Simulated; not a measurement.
# PtRh2: a single point and what it writes

The system is PtRh2, a borrowed structure type, volume estimated. Wanted, at the geometry given: whether it is a metal or has a gap, how the charge is shared and how far the cell is from equilibrium.

Computed, not measured: unnamed code, DFT, r2SCAN, no spin polarisation, plane waves, PAW.

## Step 1: Geometry

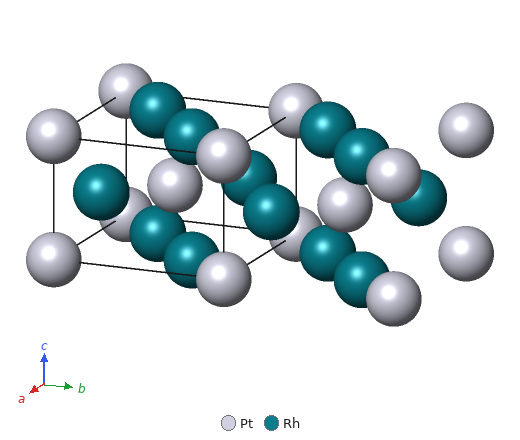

The structure slightly off an axis: platinum light grey, rhodium blue. 1×2×1 cells are drawn.

The structure is orthorhombic, space group Pnnm (No. 58). Conventional cell: a = 4.995 Å, b = 5.052 Å, c = 3.494 Å, α = 90.00°, β = 90.00°, γ = 90.00°. Around Pt (site symmetry 2/m) lie 6 Rh at 2.13 to 2.25 Å. Around Rh (site symmetry m) lie 3 Pt at 2.13 to 2.25 Å.

Its coordinates follow in the input file.

Its first density is an earlier solution for the same cell, read from a checkpoint.

## Step 2: The run

input.yaml

```yaml
crystal:
  lattice:
    - [4.99480569, 0.0, 0.0]
    - [0.0, 5.05159083, 0.0]
    - [0.0, 0.0, 3.49391485]
  atoms:
    - { symbol: Pt, position: [0.0, 0.0, 0.0] }
    - { symbol: Pt, position: [0.5, 0.5, 0.5] }
    - { symbol: Rh, position: [0.29, 0.31, 0.0] }
    - { symbol: Rh, position: [0.71, 0.69, 0.0] }
    - { symbol: Rh, position: [0.79, 0.19, 0.5] }
    - { symbol: Rh, position: [0.21, 0.81, 0.5] }
  symmetry: { tolerance: 0.0003 }
kpoints:
  mp_grid: { grid: [7, 7, 10], shift: [0, 0, 0] }
  band_path:
    path:
      - [0.0, 0.0, 0.0]
      - [0.5, 0.0, 0.0]
      - [0.5, 0.5, 0.0]
      - [0.0, 0.5, 0.0]
      - [0.0, 0.0, 0.0]
      - [0.0, 0.0, 0.5]
      - [0.5, 0.0, 0.5]
      - [0.5, 0.5, 0.5]
      - [0.0, 0.5, 0.5]
      - [0.0, 0.0, 0.5]
      - [0.5, 0.0, 0.0]
    npoints: 6
magnetization:
  spin_polarized: false
scf:
  occupations: { method: fermi_dirac }
  lower_state_search: "off"
  max_iter: 200
hamiltonian:
  pseudopotentials: { kind: paw }
  xc: r2scan
basis:
  ecutwfc: 500
  fft_grid_basis: typed
output:
  forces: true
  stress: true
  eigenvalues: true
  bader: true
  populations: true
  elf: true
  write_potential: true
  volumetric_format: npy
  dos:
    e_range: [-12, 8]
    de: 0.05
    projected: { site_lists: { Pt: [Pt], Rh: [Rh] } }
checkpoint:
  read: saved_state
```

What it wrote (excerpt; [...] marks lines left out):

```text
Warning: RAYON_NUM_THREADS=1 ignored (pool sized by the plan → 1); use --threads N
[...]
Pseudopotentials: kind: paw
Pseudopotential: Pt, paw, valence charge 18, recommended cutoff 500 eV (meta_gga), Pt.paw
Pseudopotential: Rh, paw, valence charge 17, recommended cutoff 500 eV (meta_gga), Rh.paw
Functional definition: r2SCAN
[...]
Crystal: 6 atoms, lattice volume = 88.157 Å³
Basis set: ecut = 500 eV, 2245 PW (Γ), exchange–correlation on 160×160×108 points (64 copies of the dense FFT grid, shifted against one another)
Bands: 63, of which v1, the nominal top of the filled ones, is band 52 counted from 1 (51 counted from 0)
Symmetry: 8 space group operations
Space group: Pnnm (ITA 58), of the structure as read, at distance tolerance 1.3e-3 Å
k-points: 96 of 490
[...]
SCF iter   1: F=-50719.386819 eV  HF=-50719.355563 eV  |F-HF|=3.13e-2  |Δ(HF+E_count)|=         —  Δρ=4.28e-3  dr2=3.64e-3  dr2_τ=1.33e-2  ethr=3.19e-6  ⟨swp⟩=3.0  Hψ=35081  notcnv=0
[...]
SCF iter   6: F=-50719.390188 eV  HF=-50719.390188 eV  |F-HF|=7.46e-8  |Δ(HF+E_count)|=   4.58e-7  Δρ=1.05e-5  dr2=9.74e-8  dr2_τ=9.87e-9  ethr=9.62e-11  ⟨swp⟩=9.7  Hψ=40515  notcnv=0
[...]
NSCF: frozen V_eff on 61 k-points
SCF converged after 6 iterations
Free energy (F): -50719.390188 eV
[...]
E sigma→0 (E₀):  -50719.257278 eV
Entropy (-TS):   -0.265819 eV (-44.303 meV/atom)
Fermi energy:    22.128176 eV
[...]
--- Forces (eV/Å), atoms counted from 1 ---
  atom   1  Pt     0.00000000     0.00000000     0.00000000
  atom   2  Pt     0.00000000    -0.00000000     0.00000000
  atom   3  Rh     0.08682278     1.29607228     0.00000000
  atom   4  Rh    -0.08682278    -1.29607228     0.00000000
  atom   5  Rh     0.08682278    -1.29607228     0.00000000
  atom   6  Rh    -0.08682278     1.29607228     0.00000000
[...]
--- Stress (GPa, compression-positive) ---
       99.740609       0.000000       0.000000
        0.000000     102.198541       0.000000
        0.000000       0.000000     107.325694
  P = ⅓ Tr σ = 103.0883 GPa (1030.883 kbar)
--- Band table (eV; the first three rows and the last of 96) ---
[...]
--- Löwdin populations: 6 sites ---
  site symbol       q [e]
     0     Pt     17.5470
     1     Pt     17.5470
     2     Rh     17.0893
     3     Rh     17.0893
     4     Rh     17.0893
     5     Rh     17.0893
  spilling = 0.005279 (of n_electrons = 104.000000)
--- Bader charges: 6 sites ---
  site symbol  charge [e]  shift [e]
     0     Pt     -0.1970     0.0018
     1     Pt     -0.1970     0.0018
     2     Rh      0.0985     0.0009
     3     Rh      0.0985     0.0009
     4     Rh      0.0985     0.0009
     5     Rh      0.0985     0.0009
  estimated error of the sums over rays = 5.7e-4 e
```

It took 87 s on 1 thread of an x86-64 CPU, shared host; peak memory 0.88 GiB.

## Step 3: Forces and stress

The largest forces, with each atom's nearest neighbour:

```
atom  force (eV/Å)  nearest  distance (Å)     direction
 Rh5         1.299      Pt2          2.13  away from it
 Rh6         1.299      Pt2          2.13  away from it
 Rh3         1.299      Pt1          2.13  away from it
 Rh4         1.299      Pt1          2.13  away from it
```

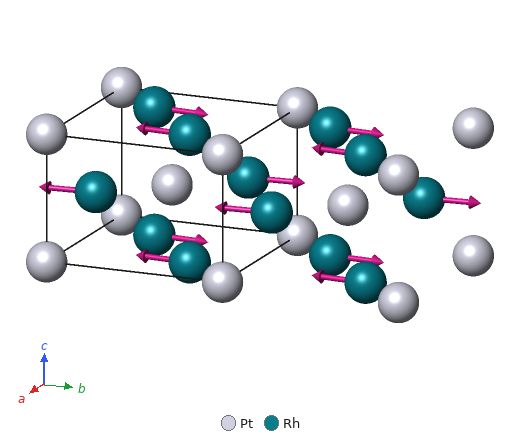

Forces as arrows; the longest is 1.30 eV/Å.

Principal stresses (compression positive): 99.74, 102.20, 107.33 GPa; their mean, the pressure, is 103.09 GPa.

## Step 4: Band structure

Levels near the Fermi level at the path's corners (eV):

```
point  band 53  band 54  band 55  band 56  band 57  band 58
    Γ     1.41     2.10     2.12     2.13     2.71     3.01
    X     0.70     0.70     0.72     0.72     2.84     2.84
    S    -0.06    -0.06     1.82     1.82     2.03     2.03
    Y     0.59     0.59     0.69     0.69     3.30     3.30
    Γ     1.41     2.10     2.12     2.13     2.71     3.01
    Z    -0.29    -0.29     0.19     0.19     5.10     5.10
    U     0.39     0.39     1.11     1.11     2.22     2.22
    R    -0.36    -0.36    -0.28    -0.28     1.41     1.41
    T     0.57     0.57     1.10     1.10     2.16     2.16
    Z    -0.29    -0.29     0.19     0.19     5.10     5.10
    X     0.70     0.70     0.72     0.72     2.84     2.84
```

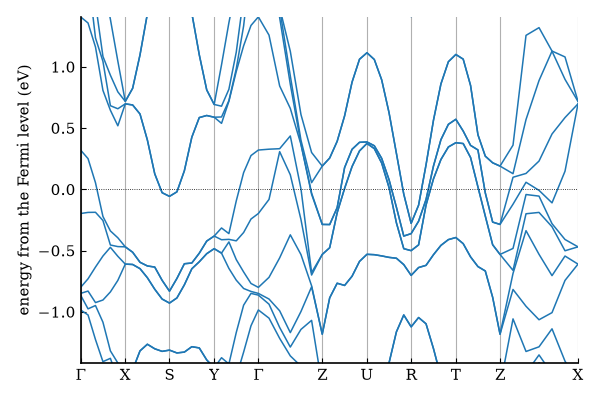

Bands along the path (those far from the Fermi level are not drawn).

## Step 5: States by energy

States per cell by energy window, from dos.tsv and pdos.tsv (tetrahedra; eV from the Fermi level):

```
from    to  total  Pt s  Pt d  Rh s  Rh d
-8.0  -7.0   8.90  0.32  5.31  0.35  2.83
-7.0  -6.0   6.25  0.56  3.57  0.33  1.69
-6.0  -5.0   2.11  0.41  0.91  0.17  0.58
-5.0  -4.0   3.42  0.05  0.27  0.62  2.39
-4.0  -3.0   6.00  0.07  0.33  0.33  5.11
-3.0  -2.0   7.37  0.08  0.53  0.19  6.39
-2.0  -1.0   7.65  0.09  0.78  0.20  6.46
-1.0   0.0   7.24  0.21  1.50  0.42  4.98
 0.0   1.0   5.71  0.10  1.49  0.47  3.52
 1.0   2.0   3.46  0.09  0.95  0.34  1.84
 2.0   3.0   1.84  0.30  0.21  0.41  0.51
 3.0   4.0   1.23  0.17  0.04  0.40  0.17
 4.0   5.0   1.05  0.13  0.03  0.40  0.13
```

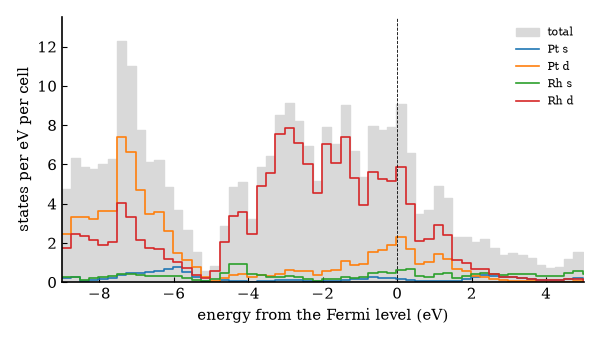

Total and projected density of states, in bins of 0.25 eV.

## Step 6: How the electrons are shared

Gathered by element (positive charge: electrons given up): Löwdin charges also hold the electrons that the projection spills.

```
element  atoms  Bader charge (e)  Bader volume (Å³)  Löwdin charge (e)
     Pt      2             -0.20               14.0              +0.45
     Rh      4             +0.10               15.1              -0.09
```

Löwdin charges rest on a small set of atomic orbitals that misses 0.5 % of the electrons, so they need not add up to the cell's charge and can differ from Bader's even in sign.

## Step 7: Fields in real space

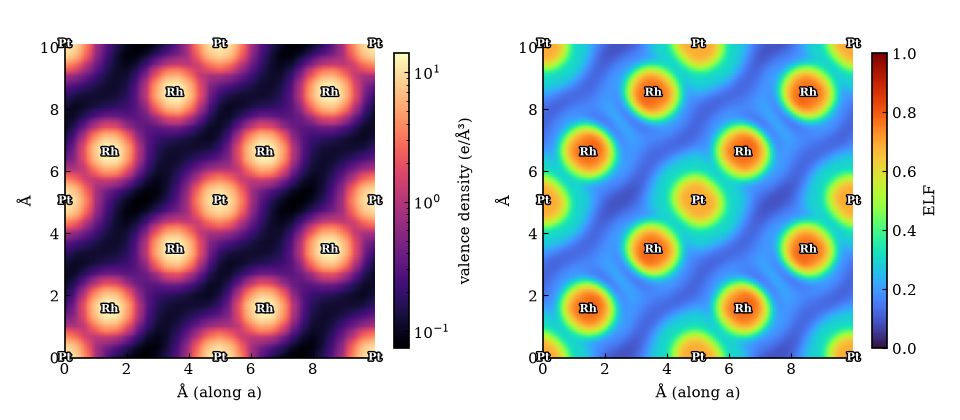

Valence density (left, log scale) and ELF (right) in the plane spanned by a and b at height 0.000 along c (axes of the input's cell); atoms within 0.2 Å are lettered, 2×2 cells. Near the nuclei they are pseudo-fields.

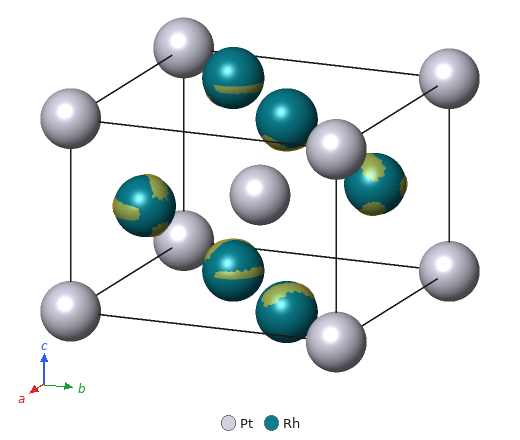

Surface of ELF = 0.70 in one cell.

Scans along the contacts give these minima of the density:

```
contact  length (Å)  minimum at (fraction)  density (e/Å³)   ELF
Pt1–Rh3       2.133                   0.50           1.190  0.30
```

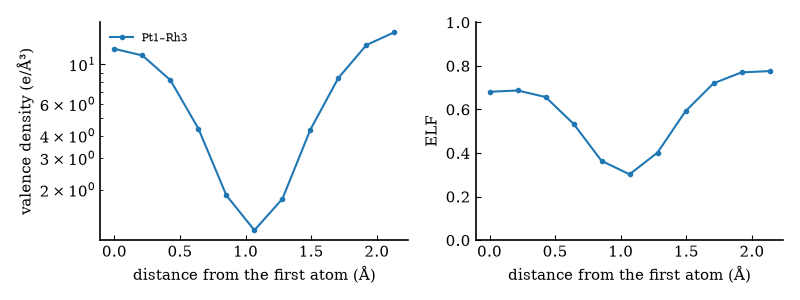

Smooth valence density and ELF along the contacts, at tenths of each length.

## Step 8: Results

| quantity | value |
| --- | --- |
| largest force | 1.299 eV/Å on Rh |
| pressure | 103.1 GPa |
| formation energy (elements from separate runs) | 2.57 eV/atom |
| character | metal |
| density of states, mean within 0.25 eV of the Fermi level | 8.5 per eV per cell |
| Bader charges | Pt -0.20, Rh +0.10 e |

Bands cross the Fermi level: a metal; within 0.25 eV of the Fermi level the density of states averages 8.5 per eV per cell, mostly Rh d (63 %) and Pt d (25 %). Rh loses most charge (+0.10 e on average) and Pt gains most (-0.20 e). The atoms are not at rest: the largest force, 1.30 eV/Å, acts on Rh. At 103.1 GPa the cell is compressed and would expand, and unequal principal stresses would change its shape.

Caveats: many states at the Fermi level without spin polarisation, so a magnetic state may lie lower; atoms or cell far from equilibrium.
